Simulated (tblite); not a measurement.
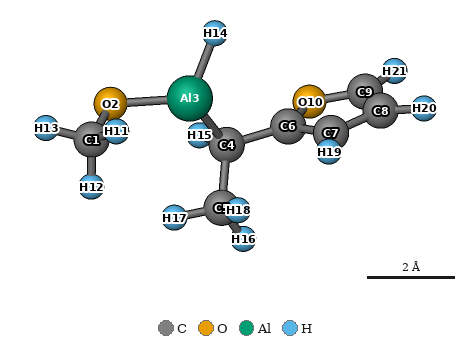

**Figure 1.** The starting structure (ball-and-stick view, seen at a tilt; atoms are numbered from 1 in the order of the input). Sticks mark near contacts. Bond lengths as drawn: Al–C 2.01 Å, Al–H 1.62 Å, Al–O 1.83 Å, C–C 1.38 to 1.51 Å, C–H 1.07 to 1.12 Å and C–O 1.32 to 1.38 Å.

**C7H11AlO2: geometry relaxation (part 1 of 4)**

The run: geometry relaxation of C7H11AlO2. Method and program: GFN2-xTB geometry optimisation, gas phase (tblite 0.8.0).

It belongs to a series of runs on one base structure; here: H on C replaced by 2-furyl.

Input file
```
{"job": {"kind": "relax", "xc": "GFN2-xTB", "basis": "xTB"}, "charge": 0, "multiplicity": 1}
C      3.772900     0.366800    -0.373500
O      2.869200     1.232300     0.218400
Al     1.158100     0.969900    -0.382300
C     -0.028800    -0.014100     0.899600
C      0.440200    -1.452100     0.888700
C     -1.475600     0.132600     0.530100
C     -1.995300    -0.374800    -0.639400
C     -3.334800    -0.027700    -0.615900
C     -3.554300     0.671000     0.565900
O     -2.422900     0.752500     1.232900
H      3.582700     0.281000    -1.463200
H      3.826700    -0.635400     0.121700
H      4.777800     0.815700    -0.259400
H      0.494700     2.265300    -1.100300
H      0.170900     0.475800     1.890800
H     -0.171700    -2.145400     1.486300
H      1.499400    -1.451400     1.243900
H      0.508300    -1.753700    -0.188600
H     -1.515000    -0.931000    -1.421400
H     -4.088400    -0.264500    -1.381400
H     -4.523100     1.104100     0.901200
```

The first line tells a small driver script what to run in tblite; the rest is the geometry in Å.

Run on 1 CPU thread, shared host.

Launched with:
```bash
OMP_NUM_THREADS=1 python <driver script> task.json out
```

Log
```
step      E/eV     max force
  0    -810.21709    2.941
  1    -810.65381    2.398
  2    -810.89977    1.874
  3    -811.08746    2.008
  4    -811.29148    1.305
  5    -811.38827    0.998
  6    -811.45148    0.624
  7    -811.50126    0.544
  8    -811.53870    0.600
  9    -811.56695    0.521
 10    -811.59705    0.480
 11    -811.62469    0.469
 12    -811.65048    0.605
 13    -811.67664    0.673
 14    -811.70310    0.492
 15    -811.72228    0.363
 16    -811.73673    0.350
 17    -811.75155    0.332
 18    -811.76717    0.326
 19    -811.78450    0.348
 20    -811.80226    0.388
 21    -811.81730    0.253
 22    -811.82748    0.200
 23    -811.83339    0.146
 24    -811.83686    0.148
 25    -811.83947    0.151
 26    -811.84166    0.132
 27    -811.84449    0.105
 28    -811.84665    0.130
 29    -811.84897    0.093
 30    -811.85051    0.084
 31    -811.85158    0.068
 32    -811.85232    0.071
 33    -811.85299    0.058
 34    -811.85364    0.063
 35    -811.85434    0.078
 36    -811.85518    0.081
 37    -811.85630    0.085
 38    -811.85787    0.093
 39    -811.85978    0.092
 40    -811.86154    0.089
 41    -811.86285    0.069
 42    -811.86381    0.071
 43    -811.86467    0.076
 44    -811.86555    0.078
 45    -811.86645    0.073
 46    -811.86745    0.068
 47    -811.86883    0.098
 48    -811.87076    0.131
 49    -811.87309    0.136
 50    -811.87529    0.112
 51    -811.87705    0.088
 52    -811.87842    0.084
 53    -811.87978    0.090
 54    -811.88106    0.114
 55    -811.88210    0.102
 56    -811.88289    0.061
 57    -811.88345    0.054
 58    -811.88380    0.037
 59    -811.88403    0.036
 60    -811.88427    0.037
 61    -811.88459    0.051
 62    -811.88500    0.060
 63    -811.88547    0.050
 64    -811.88600    0.057
 65    -811.88663    0.063
 66    -811.88740    0.069
 67    -811.88834    0.093
 68    -811.88938    0.091
 69    -811.89047    0.069
 70    -811.89151    0.068
 71    -811.89250    0.077
 72    -811.89355    0.078
 73    -811.89487    0.091
 74    -811.89638    0.102
 75    -811.89779    0.120
 76    -811.89904    0.095
 77    -811.90025    0.076
 78    -811.90137    0.073
 79    -811.90237    0.076
 80    -811.90326    0.072
 81    -811.90387    0.055
 82    -811.90439    0.045
 83    -811.90494    0.048
 84    -811.90553    0.059
 85    -811.90597    0.057
 86    -811.90643    0.054
 87    -811.90693    0.056
 88    -811.90746    0.056
 89    -811.90800    0.052
 90    -811.90860    0.053
 91    -811.90930    0.064
 92    -811.91009    0.070
 93    -811.91082    0.056
 94    -811.91143    0.056
 95    -811.91200    0.051
 96    -811.91256    0.057
 97    -811.91306    0.049
 98    -811.91341    0.037
 99    -811.91363    0.036
100    -811.91382    0.031
101    -811.91400    0.029
102    -811.91414    0.023
103    -811.91420    0.017
104    -811.91423    0.013
105    -811.91425    0.008
```

Trajectory as extended XYZ (Å, eV, eV/Å), 39 of the 106 frames kept, from step=0 to step=105
```
21
Properties=species:S:1:pos:R:3:forces:R:3 step=0 energy=-810.21709
C     3.7729    0.3668   -0.3735    1.6040  -0.3730  -0.2510
O     2.8692    1.2323    0.2184   -2.8110  -0.4700  -0.7070
Al    1.1581    0.9699   -0.3823    1.1510   2.4140   1.2240
C    -0.0288   -0.0141    0.8996   -0.8690   1.0160   0.7790
C     0.4402   -1.4521    0.8887    1.0860  -0.6090  -0.4980
C    -1.4756    0.1326    0.5301    1.4070  -0.6480  -0.5360
C    -1.9953   -0.3748   -0.6394    0.1890   0.0550   0.1030
C    -3.3348   -0.0277   -0.6159   -2.0430   0.4240   0.0040
C    -3.5543    0.6710    0.5659   -1.7390  -0.4910  -1.7310
O    -2.4229    0.7525    1.2329    0.7910   0.4480   1.0650
H     3.5827    0.2810   -1.4632    0.1600  -0.4030   0.2930
H     3.8267   -0.6354    0.1217   -0.2330   0.5290  -0.4530
H     4.7778    0.8157   -0.2594   -0.0880  -0.1290  -0.0910
H     0.4947    2.2653   -1.1003    0.4060  -0.8620  -0.0630
H     0.1709    0.4758    1.8908   -0.3870  -0.4960  -0.4710
H    -0.1717   -2.1454    1.4863    0.2950   0.2320  -0.2950
H     1.4994   -1.4514    1.2439   -0.6820  -0.2240   0.0150
H     0.5083   -1.7537   -0.1886   -0.3190  -0.3760   0.8500
H    -1.5150   -0.9310   -1.4214    0.1980   0.0730   0.1280
H    -4.0884   -0.2645   -1.3814    0.5360   0.2320   0.6370
H    -4.5231    1.1041    0.9012    1.3480  -0.3420  -0.0020
21
Properties=species:S:1:pos:R:3:forces:R:3 step=3 energy=-811.08746
C     3.8166    0.3647   -0.3845   -0.3540   0.2350   0.0210
O     2.7538    1.1699    0.1538    1.3880  -0.6860  -0.3790
Al    1.1866    1.1280   -0.2891   -1.6960   0.6740   0.8370
C    -0.0395    0.0101    0.9116    0.3620  -0.1070  -0.4370
C     0.4699   -1.4544    0.8758   -0.2630   0.4230   0.1060
C    -1.4496    0.1163    0.5102   -0.5220   0.1060  -0.1270
C    -2.0084   -0.3703   -0.6404   -0.1120  -0.0120  -0.0430
C    -3.3825   -0.0230   -0.6187    0.6500  -0.1620   0.0330
C    -3.5799    0.6582    0.5284    0.7300  -0.0110   0.3080
O    -2.4128    0.7557    1.2354   -0.0620  -0.1590  -0.3740
H     3.6023    0.2521   -1.4446    0.3570  -0.2540  -0.1750
H     3.8149   -0.6088    0.0977    0.0470  -0.0930   0.0310
H     4.7892    0.8237   -0.2578    0.1060   0.3270   0.1650
H     0.5233    2.2114   -1.1108    0.0730   0.0480  -0.4260
H     0.1422    0.4517    1.8895   -0.3200  -0.1400   0.4490
H    -0.1492   -2.1296    1.4652    0.0130   0.0430   0.0290
H     1.4810   -1.4680    1.2534    0.3210  -0.1150   0.1760
H     0.4892   -1.7858   -0.1537   -0.0590  -0.3090  -0.1650
H    -1.5061   -0.9228   -1.4100    0.0370   0.0270  -0.0130
H    -4.0848   -0.2578   -1.3691   -0.4960  -0.0930  -0.3840
H    -4.4653    1.0957    0.9121   -0.2010   0.2590   0.3670
21
Properties=species:S:1:pos:R:3:forces:R:3 step=6 energy=-811.45148
C     3.8364    0.3671   -0.4008    0.0550  -0.2810  -0.1360
O     2.7289    1.0747    0.0624   -0.3360   0.4030  -0.0110
Al    1.1036    1.3109   -0.1076    0.3890  -0.0890  -0.0490
C    -0.0323    0.0251    0.8979   -0.3590  -0.0830   0.5040
C     0.4788   -1.4272    0.8705    0.0970  -0.2630  -0.0240
C    -1.4575    0.1130    0.4877    0.2390  -0.0780  -0.1350
C    -2.0193   -0.3769   -0.6570    0.1800  -0.0610  -0.0250
C    -3.3835   -0.0348   -0.6304   -0.2550   0.0290  -0.1250
C    -3.5560    0.6528    0.5276   -0.3460   0.1010   0.0440
O    -2.4007    0.7470    1.2123    0.1250   0.0720   0.1520
H     3.6632    0.2015   -1.4572    0.4420  -0.0800  -0.3600
H     3.8191   -0.6026    0.0843    0.3580  -0.2400   0.1430
H     4.8014    0.8631   -0.2392   -0.3200   0.1150   0.0980
H     0.5426    2.1922   -1.1806   -0.1240   0.3820  -0.2470
H     0.0802    0.4106    1.9293   -0.3400  -0.2750   0.1810
H    -0.1351   -2.1087    1.4572   -0.1790   0.1670   0.2330
H     1.4922   -1.4900    1.2732   -0.0340   0.1160  -0.1540
H     0.4712   -1.8374   -0.1389    0.1460   0.1730  -0.0340
H    -1.4937   -0.9163   -1.4072    0.0830  -0.1630  -0.2950
H    -4.1201   -0.2578   -1.3838    0.1010   0.0520   0.2010
H    -4.4283    1.1104    0.9546    0.0770   0.0020   0.0400
21
Properties=species:S:1:pos:R:3:forces:R:3 step=8 energy=-811.53870
C     3.8374    0.3508   -0.4120   -0.0520   0.0230  -0.0070
O     2.7242    1.0825    0.0455    0.1000  -0.1540  -0.2540
Al    1.0993    1.3262   -0.0771    0.0480   0.1660  -0.5750
C    -0.0482    0.0191    0.9224    0.1090  -0.1120   0.1450
C     0.4806   -1.4342    0.8710   -0.0710  -0.0050   0.0990
C    -1.4519    0.1116    0.4792   -0.1100  -0.0970  -0.1170
C    -2.0127   -0.3840   -0.6665   -0.0830   0.0790   0.0470
C    -3.3859   -0.0326   -0.6306    0.0290  -0.0240  -0.0630
C    -3.5601    0.6542    0.5291    0.0100   0.0720   0.0990
O    -2.3923    0.7476    1.2127   -0.1170  -0.0420  -0.1520
H     3.7060    0.1873   -1.4857    0.2690  -0.0470   0.0970
H     3.8458   -0.6197    0.0932    0.1700   0.0970  -0.0660
H     4.7811    0.8798   -0.2278   -0.2330   0.0000   0.0390
H     0.5340    2.2231   -1.2140    0.0850  -0.0240   0.2910
H     0.0445    0.3849    1.9550   -0.3280  -0.2350   0.3210
H    -0.1464   -2.0951    1.4738    0.0090   0.0870   0.0480
H     1.4968   -1.4855    1.2671   -0.0620   0.0700  -0.0980
H     0.4791   -1.8345   -0.1434    0.0510   0.1610   0.0670
H    -1.4875   -0.9256   -1.4266   -0.0780  -0.0040  -0.0640
H    -4.1265   -0.2565   -1.3796    0.1080   0.0480   0.1840
H    -4.4262    1.1178    0.9686    0.1450  -0.0600  -0.0450
21
Properties=species:S:1:pos:R:3:forces:R:3 step=11 energy=-811.62469
C     3.8415    0.3352   -0.4277    0.1220   0.1160   0.0130
O     2.7157    1.0629   -0.0161   -0.1760  -0.3050  -0.3100
Al    1.0964    1.3618   -0.0954   -0.1220  -0.3940  -0.0540
C    -0.0553    0.0132    0.9617    0.0200   0.2830  -0.1120
C     0.4762   -1.4341    0.8823   -0.0100   0.2550   0.0360
C    -1.4503    0.1003    0.4642    0.0660   0.0510   0.1340
C    -2.0146   -0.3876   -0.6814    0.0420   0.0000  -0.0140
C    -3.3845   -0.0285   -0.6299    0.0510  -0.0200  -0.0320
C    -3.5572    0.6564    0.5293    0.1420  -0.0100  -0.0130
O    -2.3889    0.7427    1.1983    0.1210  -0.0340   0.0480
H     3.7912    0.1602   -1.5054    0.0420  -0.0610   0.0920
H     3.8949   -0.6253    0.0928   -0.0650   0.0860  -0.0520
H     4.7384    0.9046   -0.2076    0.2620   0.1340   0.0650
H     0.5341    2.2578   -1.2197    0.0090   0.0310   0.2240
H    -0.0441    0.3198    2.0235   -0.1650  -0.1380  -0.0560
H    -0.1563   -2.0728    1.4982    0.0970  -0.1150  -0.0520
H     1.4971   -1.4741    1.2524    0.0560  -0.0030   0.1060
H     0.4897   -1.8141   -0.1378   -0.1300   0.0720   0.0490
H    -1.4952   -0.9322   -1.4513   -0.1830   0.0890   0.0860
H    -4.1293   -0.2509   -1.3595   -0.1400  -0.0370  -0.1250
H    -4.4081    1.1218    0.9833   -0.0390  -0.0020  -0.0330
21
Properties=species:S:1:pos:R:3:forces:R:3 step=14 energy=-811.70310
C     3.8676    0.3397   -0.4396    0.1850  -0.0730  -0.0720
O     2.6798    0.9945   -0.1218   -0.0060  -0.1050  -0.1300
Al    1.0787    1.3356   -0.1283   -0.1520  -0.3770   0.2780
C    -0.0586    0.0407    0.9884   -0.1660  -0.2090   0.1460
C     0.4747   -1.4025    0.8979    0.1320  -0.1280  -0.0290
C    -1.4431    0.0963    0.4600    0.0040   0.1250  -0.0800
C    -2.0139   -0.3837   -0.6863    0.0050   0.0180   0.0270
C    -3.3818   -0.0267   -0.6347   -0.1180   0.0610   0.0500
C    -3.5405    0.6583    0.5277   -0.1360   0.0040   0.0000
O    -2.3745    0.7358    1.1940   -0.0610   0.0820   0.1170
H     3.8750    0.1285   -1.5066    0.1590   0.0160  -0.1470
H     3.9281   -0.6134    0.0848    0.0140  -0.0300   0.1290
H     4.7360    0.9452   -0.1806    0.0250   0.1160   0.0380
H     0.5372    2.2879   -1.1810   -0.1260   0.1270   0.0290
H    -0.1450    0.2468    2.0716    0.1010   0.2410  -0.2100
H    -0.1454   -2.0662    1.5073    0.1030   0.0380  -0.0730
H     1.5011   -1.4623    1.2555    0.0190   0.0710   0.1060
H     0.4776   -1.7811   -0.1223   -0.0960   0.0880  -0.0420
H    -1.5262   -0.9279   -1.4645    0.0810  -0.0760  -0.0990
H    -4.1448   -0.2495   -1.3541    0.0620   0.0080  -0.0100
H    -4.3911    1.1210    0.9869   -0.0310   0.0010  -0.0290
21
Properties=species:S:1:pos:R:3:forces:R:3 step=17 energy=-811.75155
C     3.8993    0.3348   -0.4541   -0.0830  -0.0300  -0.0370
O     2.6639    0.9430   -0.1972    0.0370  -0.1060  -0.0720
Al    1.0545    1.2638   -0.1346    0.1110   0.2350  -0.0930
C    -0.0771    0.0306    1.0128   -0.0070  -0.1130  -0.0860
C     0.4837   -1.3965    0.9060   -0.0550  -0.0800   0.0090
C    -1.4440    0.1086    0.4542   -0.1320  -0.0620   0.0310
C    -2.0144   -0.3791   -0.6893   -0.0910   0.0280  -0.0630
C    -3.3862   -0.0202   -0.6321    0.0330  -0.0130  -0.0130
C    -3.5430    0.6609    0.5307   -0.0630   0.0100   0.0230
O    -2.3759    0.7401    1.1999   -0.1160   0.0120  -0.1410
H     3.9453    0.1152   -1.5222    0.2440   0.0170   0.0050
H     3.9522   -0.6082    0.0955    0.1330   0.0540   0.0070
H     4.7354    0.9808   -0.1617   -0.1810  -0.0240  -0.0390
H     0.5226    2.3180   -1.1405   -0.0280  -0.2020   0.2620
H    -0.1890    0.2388    2.0809    0.1200   0.2630   0.0990
H    -0.1279   -2.0656    1.5067    0.0150  -0.1620   0.0430
H     1.5088   -1.4444    1.2694    0.0210   0.0480  -0.0110
H     0.4615   -1.7472   -0.1222    0.0680  -0.0130  -0.0640
H    -1.5390   -0.9309   -1.4789    0.0320   0.0610   0.0970
H    -4.1462   -0.2479   -1.3534    0.0470   0.0270   0.0100
H    -4.3935    1.1223    0.9843   -0.1070   0.0500   0.0330
21
Properties=species:S:1:pos:R:3:forces:R:3 step=19 energy=-811.78450
C     3.9163    0.3268   -0.4678   -0.1460   0.0460   0.0070
O     2.6563    0.9019   -0.2488   -0.0310  -0.0730  -0.0590
Al    1.0484    1.2342   -0.1386    0.1900   0.1440  -0.0430
C    -0.0936    0.0103    1.0229    0.0820   0.3260  -0.0910
C     0.4883   -1.4051    0.9100   -0.1540   0.1000   0.0470
C    -1.4554    0.1126    0.4518   -0.0280  -0.1510   0.1510
C    -2.0225   -0.3731   -0.6952    0.0090   0.0170   0.0560
C    -3.3912   -0.0152   -0.6301   -0.0030  -0.0240  -0.0860
C    -3.5564    0.6628    0.5322    0.0020   0.0350  -0.0330
O    -2.3886    0.7467    1.1955    0.0250  -0.0310  -0.0290
H     4.0109    0.1103   -1.5340    0.1710  -0.0420   0.0640
H     3.9780   -0.6006    0.1056    0.1510  -0.0020  -0.0830
H     4.7190    1.0013   -0.1542   -0.1170   0.0180  -0.0200
H     0.5079    2.3182   -1.0912   -0.0420  -0.1350   0.1690
H    -0.1970    0.2674    2.0864    0.0970   0.0370  -0.0440
H    -0.1133   -2.0805    1.5077   -0.0160  -0.2790   0.0710
H     1.5145   -1.4280    1.2789   -0.0460  -0.0100  -0.1120
H     0.4562   -1.7274   -0.1286    0.1540  -0.1020   0.0340
H    -1.5406   -0.9288   -1.4801   -0.0290   0.0990   0.1180
H    -4.1405   -0.2442   -1.3527   -0.1540  -0.0160  -0.1370
H    -4.4056    1.1274    0.9845   -0.1130   0.0420   0.0210
```

Run time: the GFN2-xTB geometry optimisation behind this (21 atoms in its input) took 0.87 s on one thread of Arm Neoverse V2, with a peak memory of 0.18 GiB. The machine was shared, so the time is rough.
